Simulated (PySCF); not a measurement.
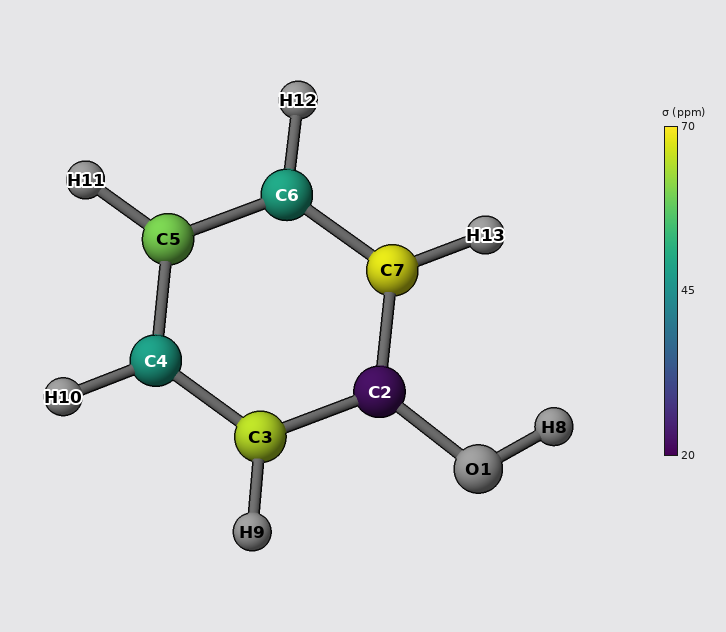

Atoms are coloured by their isotropic NMR shieldings (C only, the others grey). The computed structure is the end point of a PBE0-D3(BJ)/def2-SVP optimisation. No frequency run is at hand to confirm it as a minimum. Method: GIAO PBE0/pcSseg-1 NMR shielding, non-relativistic, gas phase (PySCF 2.14.0).

Which C atom is the most shielded (lowest chemical shift)?

C7 (67.8 ppm).

Which C atom is the least shielded (highest chemical shift)?

C2 (22.3 ppm).

How wide is the range of C shifts?

45.5 ppm.

Give the isotropic NMR shieldings of the C atoms atom by atom.

| atom | σ (ppm) |
| --- | --- |
| C2 | 22.3 |
| C3 | 64.8 |
| C4 | 48.4 |
| C5 | 59.9 |
| C6 | 49.5 |
| C7 | 67.8 |

Run time: the PBE0/pcSseg-1 NMR shielding run behind this (13 atoms in its input) needed 13 s (wall time) on one thread (processor not recorded).
